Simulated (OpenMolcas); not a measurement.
**Single-point calculation, with input and output: TiOF$_{2}$ (part 1 of 2)**

The run: single-point calculation of TiOF$_{2}$, multiplicity 3, SMILES [O]=[Ti]([F])[F]. Method and program: CASPT2/ANO-RCC-VTZP, DKH2 (OpenMolcas 26.06).

The geometry is that of the parent species in another charge or spin state. The geometry comes from this level: GFN2-xTB.

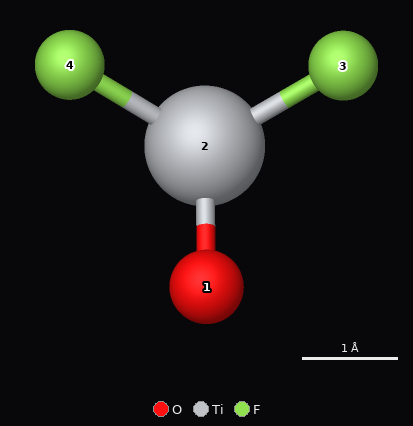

**Figure 1.** The structure as given in the input (ball-and-stick view, seen at a tilt; atoms are numbered from 1 in the order of the input). Sticks mark near contacts. Bond lengths as drawn: F–Ti 1.72 Å and O–Ti 1.60 Å.

Input:
```
&GATEWAY
Coord
4
angstrom
O        0.126060       0.507440       1.465250
Ti      -0.303530      -0.166110       0.083020
F        0.833410      -1.354510      -0.428040
F       -0.655940       1.013190      -1.120230
Basis=ANO-RCC-VTZP
Group=NoSym
RICD
&SEWARD
&RASSCF
FileOrb=$CurrDir/step2.RasOrb
Spin=3
Nactel=8 0 0
Inactive=20
Ras2=7
OrbListing=Nothing
OrbAppear=Compact
&CASPT2
Imaginary=0.2
```

Machine: 1 thread of Arm Neoverse V2, 24 GiB of memory available, shared host.

Run as:
```bash
export MOLCAS_MEM=1860
pymolcas step4.inp > step4.log
```

Output:
```
--- Start Module: gateway ---

                                              &GATEWAY

                       available to each process: 1.9 GB of memory, 1 thread

++    Symmetry information:
      ---------------------

                    Character Table for C1

                             E
                    a        1  x, y, xy, Rz, z, xz, Ry, yz, Rx, I
--

++    Basis set information:
      ----------------------

      Basis set label: O.ANO-RCC...4S3P2D1F.

      Electronic valence basis set:
      ------------------
      Associated Effective Charge   8.000000 au
      Associated Actual Charge      8.000000 au
      Nuclear Model: Point charge

      Shell  nPrim  nBasis  Cartesian Spherical Contaminant
         s      14       4        X
         p       9       3        X
         d       4       2                 X
         f       3       1                 X

      Basis set label: TI.ANO-RCC...6S5P3D2F1G.

      Electronic valence basis set:
      ------------------
      Associated Effective Charge  22.000000 au
      Associated Actual Charge     22.000000 au
      Nuclear Model: Point charge

      Shell  nPrim  nBasis  Cartesian Spherical Contaminant
         s      21       6        X
         p      15       5        X
         d      10       3                 X
         f       6       2                 X
         g       4       1                 X

      Basis set label: F.ANO-RCC...4S3P2D1F.

      Electronic valence basis set:
      ------------------
      Associated Effective Charge   9.000000 au
      Associated Actual Charge      9.000000 au
      Nuclear Model: Point charge

      Shell  nPrim  nBasis  Cartesian Spherical Contaminant
         s      14       4        X
         p       9       3        X
         d       4       2                 X
         f       3       1                 X
--

++    Molecular structure info:
      -------------------------

                    ************************************************
                    **** Cartesian Coordinates / bohr, angstrom ****
                    ************************************************

     Center  Label                x              y              z                     x              y              z
        1      O1               0.238219       0.958923       2.768921              0.126060       0.507440       1.465250
        2      TI2             -0.573589      -0.313902       0.156885             -0.303530      -0.166110       0.083020
        3      F3               1.574917      -2.559653      -0.808878              0.833410      -1.354510      -0.428040
        4      F4              -1.239547       1.914652      -2.116928             -0.655940       1.013190      -1.120230

                    ***************************************
                    *    InterNuclear Distances / bohr    *
                    ***************************************

               1 O1            2 TI2           3 F3            4 F4
    1 O1       0.000000
    2 TI2      3.016927        0.000000
    3 F3       5.193052        3.254561        0.000000
    4 F4       5.193143        3.252719        5.445328        0.000000

                    *******************************************
                    *    InterNuclear Distances / angstrom    *
                    *******************************************

               1 O1            2 TI2           3 F3            4 F4
    1 O1       0.000000
    2 TI2      1.596489        0.000000
    3 F3       2.748045        1.722240        0.000000
    4 F4       2.748093        1.721265        2.881544        0.000000
--

            Nuclear Potential Energy            222.65161202 au

--- Stop Module: gateway /rc=_RC_ALL_IS_WELL_ ---
--- Module gateway spent 4 seconds ---

--- Start Module: seward ---

                                              &SEWARD

                       available to each process: 1.9 GB of memory, 1 thread

               SEWARD will generate:
                  Multipole Moment integrals up to order  2
                  Kinetic Energy integrals
                  Nuclear Attraction integrals (point charge)
                  One-Electron Hamiltonian integrals
                  Velocity integrals
                  Relativistic Douglas-Kroll-Hess integrals:
                    - Parametrization         : EXP
                    - DKH order of Hamiltonian: 2
                    - DKH order of Properties : 0
                         - multipole moment operators
                         - electric potential operators
                         - contact operators
                  Orbital angular momentum around ( -0.1699  -0.1174  -0.0370 )
                  Velocity quadrupole around ( -0.1699  -0.1174  -0.0370 )
                  Atomic mean-field integrals
                  RI decomposed two-electron repulsion integrals stored Cholesky style
                   - acCD auxiliary basis
                   - CD Threshold:   1.00E-04

                   Integrals are discarded if absolute value <: 1.00E-14
                   Integral cutoff threshold is set to       <: 1.00E-16

            Nuclear Potential Energy            222.65161202 au

      Basis set specifications :
      Symmetry species         a
      Basis functions          149

--- Stop Module: seward /rc=_RC_ALL_IS_WELL_ ---
--- Module seward spent 12 seconds ---

--- Start Module: rasscf ---

                                              &RASSCF

                       available to each process: 1.9 GB of memory, 1 thread

      Header of the ONEINT file:
      --------------------------

      OrdInt status: non-squared

      Cartesian coordinates in angstrom:
      -----------------------------------------------------
      No.  Label        X            Y            Z
      -----------------------------------------------------
       1   O1         0.12606000   0.50744000   1.46525000
       2   TI2       -0.30353000  -0.16611000   0.08302000
       3   F3         0.83341000  -1.35451000  -0.42804000
       4   F4        -0.65594000   1.01319000  -1.12023000
      -----------------------------------------------------
      Nuclear repulsion energy =  222.65161202

++    Wave function specifications:
      -----------------------------

      Number of closed shell electrons          40
      Number of electrons in active shells       8
      Max number of holes in RAS1 space          0
      Max nr of electrons in RAS3 space          0
      Number of inactive orbitals               20
      Number of active orbitals                  7
      Number of secondary orbitals             122
      Spin quantum number                      1.0
      State symmetry                             1
--

++    Orbital specifications:
      -----------------------

      Symmetry species                           1
                                                 a
      Frozen orbitals                            0
      Inactive orbitals                         20
      Active orbitals                            7
      RAS1 orbitals                              0
      RAS2 orbitals                              7
      RAS3 orbitals                              0
      Secondary orbitals                       122
      Deleted orbitals                           0
      Number of basis functions                149
--

++    CI expansion specifications:
      ----------------------------

      Number of CSFs                           588
      Number of determinants                   735
      Number of root(s) required                 1
      Root chosen for geometry opt.              1
      CI root used                               1

      highest root included in the CI            1
      max. size of the explicit Hamiltonian    200
--

++    Optimization specifications:
      ----------------------------

      RASSCF algorithm: LK RI/DF
      Maximum number of macro iterations       200
      Maximum number of SX iterations          100
      Threshold for RASSCF energy            1.000E-08
      Threshold for max MO rotation          1.000E-01
      Threshold for max BLB element          1.000E-04
      Level shift parameter                  5.000E-01
      Make Quasi-Newton update
--

      The MO-coefficients are taken from the file:
      step2.RasOrb
      Title: RASSCF average (pseudo-natural) orbitals

      Total molecular charge    0.00

      ************************************************************************************************************************
      *                                            Wave function control section                                             *
      ************************************************************************************************************************

                                         RASSCF iterations: Energy and convergence statistics
                                         ----------------------------------------------------

          iter iter root      energy       change     param      element    value   shift minimum  type update hh:mm:ss
 Nr of preliminary CI iterations:   5
      Total energies have been shifted. Add                -1000.00 au
        1   1  101    1  -126.82321203    0.00E+00  -6.68E-02   27  83 1  1.24E-01*  0.65   0.00    SX    NO    0:00:02
        2   5   33    1  -126.92203944   -9.88E-02*  4.82E-02   27  68 1  3.63E-02*  0.47   0.00    SX    NO    0:00:01
        3   3   18    1  -126.94330921   -2.13E-02*  3.99E-02   27  35 1 -1.77E-02*  0.44   0.00    SX    NO    0:00:01
        4   4   33    1  -126.95080005   -7.49E-03* -3.24E-02   27  28 1 -1.28E-02*  0.42   0.00    SX    NO    0:00:01
        5   4   29    1  -126.95435032   -3.55E-03* -3.95E-02   27  28 1 -1.05E-02*  0.41   2.50    LS   YES    0:00:01
        6   4   18    1  -126.95709220   -2.74E-03* -5.30E-02   27  28 1 -7.28E-03*  0.40   1.93    QN   YES    0:00:01
        7   4   24    1  -126.95965910   -2.57E-03* -7.30E-02   27  31 1 -9.16E-03*  0.38   2.19    QN   YES    0:00:01
        8   4   25    1  -126.96277132   -3.11E-03* -1.01E-01*  27  31 1 -1.19E-02*  0.35   2.45    QN   YES    0:00:01
        9   4   27    1  -126.96686977   -4.10E-03*  1.24E-01*  27  31 1 -1.33E-02*  0.32   2.39    QN   YES    0:00:01
       10   4   29    1  -126.97161335   -4.74E-03*  1.19E-01*  22  31 1  1.34E-02*  0.27   1.99    QN   YES    0:00:01
       11   4   37    1  -126.97598530   -4.37E-03*  8.44E-02   22  31 1  1.19E-02*  0.22   1.69    QN   YES    0:00:01
       12   3   35    1  -126.97988859   -3.90E-03*  6.98E-02   24  29 1 -9.85E-03*  0.19   1.88    QN   YES    0:00:01
       13   3   33    1  -126.98374391   -3.86E-03*  5.25E-02   24  69 1 -7.17E-03*  0.18   1.99    LS   YES    0:00:01
       14   3   37    1  -126.98498139   -1.24E-03*  2.88E-02   24  69 1 -9.77E-03*  0.18   1.35    QN   YES    0:00:03
       15   4   36    1  -126.98644728   -1.47E-03*  2.60E-02   24  69 1 -8.08E-03*  0.18   2.08    LS   YES    0:00:01
       16   4   35    1  -126.98707643   -6.29E-04* -4.36E-02   21 106 1 -6.00E-03*  0.19   1.35    QN   YES    0:00:01
       17   4   32    1  -126.98770150   -6.25E-04* -6.78E-02   25  28 1  2.73E-03*  0.18   1.87    QN   YES    0:00:01
       18   4   28    1  -126.98810721   -4.06E-04* -5.81E-02   24  69 1  2.24E-03*  0.18   1.63    QN   YES    0:00:01
       19   4   27    1  -126.98829987   -1.93E-04*  3.81E-02   24  69 1  2.95E-03*  0.18   1.70    QN   YES    0:00:01
       20   4   27    1  -126.98839413   -9.43E-05*  1.24E-02   24  69 1  1.49E-03*  0.18   1.49    QN   YES    0:00:01
       21   4   23    1  -126.98843418   -4.00E-05* -7.17E-03   14  22 1  1.34E-03*  0.18   1.57    QN   YES    0:00:01
       22   4   26    1  -126.98846003   -2.58E-05* -1.38E-02   14  22 1  1.06E-03*  0.18   1.70    QN   YES    0:00:01
       23   5   26    1  -126.98848567   -2.56E-05* -2.21E-02   24  69 1 -1.07E-03*  0.18   1.89    QN   YES    0:00:01
       24   5   26    1  -126.98851352   -2.78E-05*  2.57E-02   24  69 1 -9.19E-04*  0.18   2.00    QN   YES    0:00:01
       25   5   23    1  -126.98854022   -2.67E-05*  3.48E-02   27  37 1 -4.95E-04*  0.18   2.50    LS   YES    0:00:01
       26   6   27    1  -126.98854470   -4.48E-06* -3.82E-03   14  22 1 -8.59E-04*  0.19   0.61    QN   YES    0:00:01
       27   5   27    1  -126.98857367   -2.90E-05*  2.39E-02   11 101 1  8.51E-04*  0.19   2.50    QN   YES    0:00:01
       28   5   24    1  -126.98863120   -5.75E-05*  4.39E-02    5  83 1  1.58E-03*  0.19   1.02    QN   YES    0:00:01
       29   6   27    1  -126.98867977   -4.86E-05*  5.54E-02    9  28 1  1.28E-03*  0.19   2.50    LS   YES    0:00:01
       30   6   28    1  -126.98871767   -3.79E-05*  7.87E-02    5  22 1  1.45E-03*  0.19   2.50    QN   YES    0:00:01
       31   6   28    1  -126.98876386   -4.62E-05*  7.96E-02    5  22 1  2.72E-03*  0.19   1.42    QN   YES    0:00:01
       32   6   28    1  -126.98883583   -7.20E-05*  1.37E-01*  14  22 1 -2.53E-03*  0.20   2.50    QN   YES    0:00:01
       33   6   27    1  -126.98897947   -1.44E-04*  1.37E-01*   9  22 1 -3.41E-03*  0.20   1.44    QN   YES    0:00:01
       34   6   28    1  -126.98913851   -1.59E-04*  2.19E-01*   9  22 1 -5.99E-03*  0.20   1.48    QN   YES    0:00:01
       35   6   33    1  -126.98879692    3.42E-04*  8.00E-02   14  22 1 -1.80E-02*  0.20   0.35    LS   YES    0:00:01
       36   5   28    1  -126.98911875   -3.22E-04*  7.71E-02   14  22 1 -9.04E-03*  0.20   2.50    QN   YES    0:00:01
       37   4   28    1  -126.98941425   -2.95E-04* -1.29E-02    5  22 1 -4.27E-03*  0.20   0.91    QN   YES    0:00:01
       38   4   26    1  -126.98955692   -1.43E-04* -1.76E-02   11  22 1 -2.17E-03*  0.20   2.50    LS   YES    0:00:01
       39   5   28    1  -126.98959923   -4.23E-05*  3.56E-02   11  22 1 -2.55E-03*  0.20   0.73    QN   YES    0:00:01
       40   5   27    1  -126.98966821   -6.90E-05*  3.91E-02    9  22 1  2.66E-03*  0.20   1.17    QN   YES    0:00:01
       41   5   27    1  -126.98972616   -5.80E-05*  2.57E-02    8  22 1  1.41E-03*  0.20   1.24    QN   YES    0:00:01
       42   5   28    1  -126.98975914   -3.30E-05*  1.92E-02    9  22 1 -1.50E-03*  0.20   0.93    QN   YES    0:00:01
       43   6   27    1  -126.98980787   -4.87E-05* -1.55E-02    8  22 1  1.32E-03*  0.20   1.07    QN   YES    0:00:01
       44   4   26    1  -126.98983944   -3.16E-05*  3.20E-02   23  28 1  8.08E-04*  0.20   2.30    QN   YES    0:00:01
       45   6   28    1  -126.98988251   -4.31E-05*  2.04E-02   14  22 1 -2.48E-03*  0.20   0.91    QN   YES    0:00:01
       46   4   27    1  -126.98990616   -2.37E-05*  1.18E-02    5  70 1  9.50E-04*  0.20   1.15    QN   YES    0:00:01
       47   5   26    1  -126.98992321   -1.70E-05*  1.99E-02   14  22 1  4.45E-04*  0.20   1.99    QN   YES    0:00:01
       48   6   26    1  -126.98993555   -1.23E-05*  3.27E-03   14  22 1 -1.20E-03*  0.20   0.92    QN   YES    0:00:01
       49   4   24    1  -126.98994051   -4.96E-06* -5.98E-03   11  28 1 -5.77E-04*  0.20   1.21    QN   YES    0:00:01
       50   5   23    1  -126.98994243   -1.92E-06* -2.95E-03   14  22 1  3.36E-04*  0.20   0.85    QN   YES    0:00:01
       51   5   20    1  -126.98994315   -7.22E-07* -4.37E-03    9  22 1  6.53E-05   0.20   2.50    LS   YES    0:00:01
       52   5   22    1  -126.98994229    8.54E-07* -2.63E-03   14  22 1 -5.25E-04*  0.20   0.13    LS   YES    0:00:01
       53   5   20    1  -126.98994308   -7.90E-07*  4.68E-04   14  22 1 -2.13E-04*  0.20   1.47    QN   YES    0:00:01
       54   4   17    1  -126.98994332   -2.41E-07*  5.93E-04   11  28 1  4.60E-05   0.20   1.07    QN   YES    0:00:01
       55   3   16    1  -126.98994340   -7.43E-08*  7.40E-04   11  28 1  3.40E-05   0.20   2.25    LS   YES    0:00:01
       56   3   17    1  -126.98994344   -3.77E-08* -5.17E-04    5  22 1  5.72E-05   0.20   1.11    QN   YES    0:00:01
       57   4   16    1  -126.98994347   -3.70E-08* -8.48E-04   24  28 1  2.49E-05   0.20   2.21    QN   YES    0:00:01
       58   4   16    1  -126.98994353   -5.30E-08* -6.61E-04   11  28 1 -3.49E-05   0.20   1.45    QN   YES    0:00:01
       59   4   16    1  -126.98994357   -4.60E-08* -2.18E-03   11  28 1 -3.84E-05   0.20   2.42    QN   YES    0:00:01
       60   5   20    1  -126.98994371   -1.33E-07* -3.92E-03    5  22 1 -6.19E-05   0.20   1.57    QN   YES    0:00:01
       61   6   22    1  -126.98994393   -2.21E-07* -1.16E-02    5  22 1 -9.11E-05   0.20   2.01    QN   YES    0:00:01
       62   6   23    1  -126.98994465   -7.26E-07* -3.77E-02    5  22 1 -1.97E-04*  0.20   1.42    QN   YES    0:00:01
       63   7   26    1  -126.98994498   -3.23E-07* -1.69E-02   14  22 1 -1.45E-03*  0.20   0.63    QN   YES    0:00:01
       64   7   24    1  -126.98994692   -1.94E-06* -2.20E-03    5  69 1  9.60E-04*  0.20   0.90    QN   YES    0:00:01
       65   4   24    1  -126.98994969   -2.77E-06* -3.26E-03    5  22 1  3.22E-04*  0.20   2.50    LS   YES    0:00:01
       66   4   24    1  -126.98994546    4.22E-06* -2.61E-02    5  22 1  1.23E-03*  0.20   0.08    QN   YES    0:00:01
       67   6   24    1  -126.98995948   -1.40E-05*  1.72E-01*   5  69 1 -1.21E-03*  0.20   2.50    QN   YES    0:00:01
       68   7   32    1  -126.98902621    9.33E-04*  7.57E-02   14  22 1 -2.08E-02*  0.20   0.14    LS   YES    0:00:01
       69   5   31    1  -126.98980468   -7.78E-04*  5.10E-02   14  22 1 -9.92E-03*  0.19   1.83    LS   YES    0:00:01
       70   5   29    1  -126.98995469   -1.50E-04* -2.61E-02   14  22 1 -3.81E-03*  0.20   2.50    QN   YES    0:00:01
       71   5   28    1  -126.98994319    1.15E-05* -4.89E-03   14  22 1 -3.50E-03*  0.20  -0.17    SX   YES    0:00:01
       72   4   25    1  -126.98996570   -2.25E-05* -5.47E-02   14  22 1 -1.58E-03*  0.20   2.50    QN   YES    0:00:01
       73   6   27    1  -126.99001867   -5.30E-05* -2.24E-01*  14  22 1 -1.64E-03*  0.20   2.50    QN   YES    0:00:01
       74   7   29    1  -126.98867542    1.34E-03* -8.30E-02   14  22 1 -2.13E-02*  0.19   0.25    LS   YES    0:00:01
       75   5   32    1  -126.98978408   -1.11E-03* -6.60E-02   14  22 1 -1.26E-02*  0.19   2.05    LS   YES    0:00:01
       76   5   30    1  -126.99003818   -2.54E-04*  8.28E-03   14  22 1 -6.35E-03*  0.19   1.36    QN   YES    0:00:01
       77   4   29    1  -126.99010396   -6.58E-05*  9.61E-03    5  69 1 -4.28E-03*  0.19   1.03    QN   YES    0:00:01
       78   4   29    1  -126.99000664    9.73E-05*  9.69E-03    5  69 1 -6.15E-03*  0.19  -0.50    LS   YES    0:00:01
       79   4   29    1  -126.99010469   -9.81E-05*  1.37E-02    5  69 1 -4.20E-03*  0.19   2.50    LS   YES    0:00:01
       80   5   29    1  -126.99018297   -7.83E-05*  3.81E-02   14  26 1  1.88E-03*  0.19   1.73    QN   YES    0:00:01
       81   6   28    1  -126.99028909   -1.06E-04*  1.25E-01*   5  22 1 -1.83E-03*  0.19   2.50    QN   YES    0:00:01
```

Cost: the OpenMolcas run behind this (4 atoms in its input) needed 3.6 min of wall time on one thread of Arm Neoverse V2. The machine was shared, so the time is rough.
